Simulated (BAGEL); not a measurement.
**C2HCl2 (SMILES [CH]=C(Cl)Cl): ROHF/6-31G(d) (density fitting with qzvpp-jkfit, spherical functions)**

What is the energy change on altering one bond length of C2HCl2 at ROHF/6-31G* (density fitting with qzvpp-jkfit, spherical functions)? 

The results are computed with BAGEL 1.2.2.

4 further runs of the same task are left out: 3 that didn't finish, 1 set aside as unsound or not needed.

**1. Starting point**

C2HCl2 has 5 atoms, charge 0, and is taken as a doublet. SMILES: `[CH]=C(Cl)Cl`. The shape is that of a GFN2-xTB optimisation.

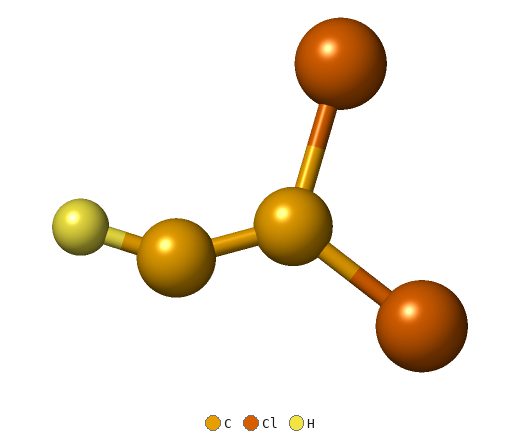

The structure, seen from a chosen angle (carbon amber, chlorine orange, hydrogen yellow).

**2. A single-point energy at ROHF/6-31G(d) (density fitting with qzvpp-jkfit, spherical functions)**

Input file job.json:

```json
{ "bagel" : [

{
  "title" : "molecule",
  "basis" : "6-31gs.json",
  "df_basis" : "qzvpp-jkfit",
  "angstrom" : true,
  "geometry" : [
    { "atom" : "C", "xyz" : [      -0.005870,       0.986130,       0.121480 ] },
    { "atom" : "C", "xyz" : [       0.156830,      -0.278840,       0.073800 ] },
    { "atom" : "Cl", "xyz" : [       1.405880,      -1.182510,       0.827250 ] },
    { "atom" : "Cl", "xyz" : [      -0.968320,      -1.340400,      -0.844390 ] },
    { "atom" : "H", "xyz" : [      -0.588520,       1.815610,      -0.178140 ] }
  ]
},

{ "title" : "rohf", "nopen" : 1 },

{ "title" : "print", "file" : "orbitals.molden", "orbitals" : true }

]}
```

The basis set 6-31G* is read from a file made from the Basis Set Exchange's data (not shown).

Started as:

```sh
BAGEL_NUM_THREADS=1 BAGEL job.json > job.out
```

Output:

```text
* using 1 threads per process

  ===============================================================
  ===============================================================

  *** Geometry ***

  { "atom" : "C", "xyz" : [     -0.011093,      1.863516,      0.229564 ] },
  { "atom" : "C", "xyz" : [      0.296366,     -0.526931,      0.139462 ] },
  { "atom" : "Cl", "xyz" : [      2.656728,     -2.234620,      1.563276 ] },
  { "atom" : "Cl", "xyz" : [     -1.829860,     -2.532989,     -1.595666 ] },
  { "atom" : "H", "xyz" : [     -1.112142,      3.431006,     -0.336636 ] },

  Number of auxiliary basis functions:      424

  Since a DF basis is specified, we compute 2- and 3-index integrals:
    o Being stored without compression. Storage requirement is 0.015 GB

  Number of basis functions:       66
  Number of electrons      :       47

    * METHOD: MOLECULE                             0.17

  *** Open-shell HF ***

  === Nuclear Repulsion ===
   178.7177314370

      * DIIS with orbital gradients will be used.

  === ROHF iteration (6-31gs.json) ===
      0       -995.08888925          0.02313433           0.08
      1       -995.14503613          0.01148436           0.08
      2       -995.15671206          0.00783512           0.08
      3       -995.16225874          0.00168694           0.08
      4       -995.16340294          0.00050236           0.08
      5       -995.16364766          0.00018726           0.08
      6       -995.16370698          0.00006526           0.08
      7       -995.16371562          0.00002301           0.08
      8       -995.16371877          0.00000549           0.09
      9       -995.16371969          0.00000183           0.09
     10       -995.16371968          0.00000083           0.08
     11       -995.16371970          0.00000027           0.08
     12       -995.16371973          0.00000010           0.08
     13       -995.16371974          0.00000006           0.08
     14       -995.16371974          0.00000003           0.08
     15       -995.16371974          0.00000002           0.08
     16       -995.16371975          0.00000001           0.08
     17       -995.16371975          0.00000001           0.08
    * SCF iteration converged.

    * S^2 (ROHF) is 0.7500

    * Permanent dipole moment:
           (    0.130169,    -0.745994,    -0.004477) a.u.

    * METHOD: ROHF                                 1.55

    * METHOD: PRINT                                0.01

  ===============================================================
```

Wall time 1.9 s (1 thread of Arm Neoverse V1, shared host).

**3. The distorted shape**

Input file job.json:

```json
{ "bagel" : [

{
  "title" : "molecule",
  "basis" : "6-31gs.json",
  "df_basis" : "qzvpp-jkfit",
  "angstrom" : "true",
  "geometry" : [
    { "atom" : "C", "xyz" : [       0.894268,       1.835395,       0.856046 ] },
    { "atom" : "C", "xyz" : [       1.056968,       0.570425,       0.808366 ] },
    { "atom" : "Cl", "xyz" : [       2.306018,      -0.333245,       1.561816 ] },
    { "atom" : "Cl", "xyz" : [      -0.968320,      -1.340400,      -0.844390 ] },
    { "atom" : "H", "xyz" : [       0.311618,       2.664875,       0.556426 ] }
  ]
},

{ "title" : "rohf", "nopen" : 1 },

{ "title" : "print", "file" : "orbitals.molden", "orbitals" : "true" }

]}
```

The basis set 6-31G* is read from a file made from the Basis Set Exchange's data (not shown).

Started as:

```sh
BAGEL_NUM_THREADS=1 BAGEL job.json > job.out
```

Output:

```text
* using 1 threads per process

  ===============================================================
  ===============================================================

  *** Geometry ***

  { "atom" : "C", "xyz" : [      1.689922,      3.468394,      1.617692 ] },
  { "atom" : "C", "xyz" : [      1.997380,      1.077947,      1.527590 ] },
  { "atom" : "Cl", "xyz" : [      4.357742,     -0.629742,      2.951404 ] },
  { "atom" : "Cl", "xyz" : [     -1.829860,     -2.532989,     -1.595666 ] },
  { "atom" : "H", "xyz" : [      0.588873,      5.035884,      1.051493 ] },

  Number of auxiliary basis functions:      424

  Since a DF basis is specified, we compute 2- and 3-index integrals:
    o Being stored without compression. Storage requirement is 0.015 GB

  Number of basis functions:       66
  Number of electrons      :       47

    * METHOD: MOLECULE                             0.16

  *** Open-shell HF ***

  === Nuclear Repulsion ===
   141.8754775942

      * DIIS with orbital gradients will be used.

  === ROHF iteration (6-31gs.json) ===
      0       -994.85025779          0.02495221           0.08
      1       -994.74334082          0.04292752           0.09
      2       -994.74203579          0.03762559           0.09
      3       -995.04980776          0.01115631           0.09
      4       -995.08032442          0.00611367           0.08
      5       -995.08808668          0.00341246           0.09
      6       -995.09239999          0.00067130           0.08
      7       -995.09257704          0.00039911           0.08
      8       -995.09264314          0.00026592           0.08
      9       -995.09268998          0.00010499           0.08
     10       -995.09269767          0.00003258           0.08
     11       -995.09269779          0.00001025           0.08
     12       -995.09269784          0.00000382           0.08
     13       -995.09269785          0.00000113           0.08
     14       -995.09269786          0.00000037           0.08
     15       -995.09269786          0.00000018           0.08
     16       -995.09269786          0.00000011           0.09
     17       -995.09269786          0.00000008           0.09
     18       -995.09269786          0.00000008           0.08
     19       -995.09269786          0.00000008           0.08
     20       -995.09269786          0.00000008           0.09
     21       -995.09269786          0.00000008           0.09
     22       -995.09269786          0.00000007           0.09
     23       -995.09269786          0.00000007           0.09
     24       -995.09269786          0.00000006           0.09
     25       -995.09269786          0.00000004           0.09
     26       -995.09269786          0.00000002           0.09
     27       -995.09269786          0.00000002           0.09
     28       -995.09269786          0.00000001           0.09
     29       -995.09269786          0.00000001           0.08
    * SCF iteration converged.

    * S^2 (ROHF) is 0.7500

    * Permanent dipole moment:
           (    0.201913,    -0.584908,     0.066043) a.u.

    * METHOD: ROHF                                 2.66

    * METHOD: PRINT                                0.01

  ===============================================================
```

Wall time 3 s (1 thread of Arm Neoverse V1, shared host).

**4. Outcome**

At ROHF/6-31G* (density fitting with qzvpp-jkfit, spherical functions):

| quantity | value |
| --- | --- |
| first shape: total energy | -995.16372 Eh |
| first shape: dipole moment | 1.92 D |
| first shape: ⟨S²⟩ | 0.750 |
| distorted shape: total energy | -995.09270 Eh |
| distorted shape: dipole moment | 1.58 D |
| distorted shape: ⟨S²⟩ | 0.750 |
| energy change with the C2–Cl4 bond stretched from 1.799 to 3.238 Å | 1.933 eV |

What this shows: With the C2–Cl4 bond stretched from 1.799 to 3.238 Å the energy rises by 1.93 eV (186 kJ/mol). The first shape isn't relaxed at this level, so the change isn't measured from a minimum.
